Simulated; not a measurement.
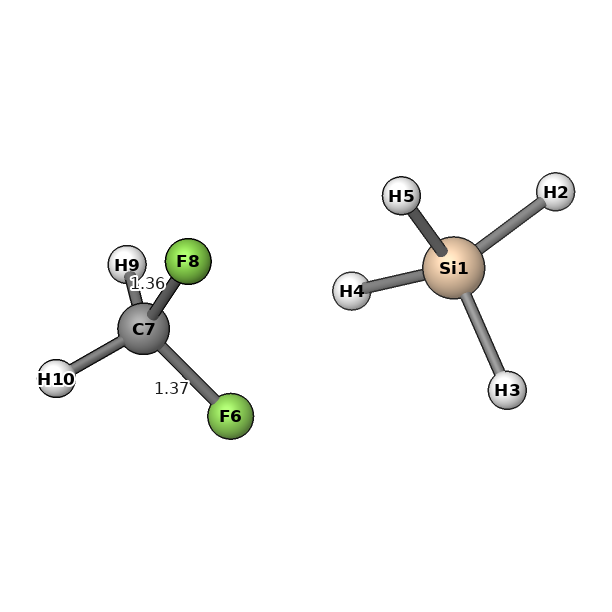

The numbers beside the sticks are distances in Å. Sticks don't show bond order. The computed structure is the end point of a PBE-D4/def2-SVP optimisation. No frequency run is at hand to confirm it as a minimum.

Q: Assign a bond order to each marked bond.

A: F6–C7 single; C7–F8 single.

Q: Give the structure as SMILES.

A: FCF.[SiH4]

Run time: the calculation behind this (10 atoms in its input) took 8.5 s of wall time on 4 threads of Intel Xeon Platinum 8581C. The host was shared, so the time is rough. The program was a development build.
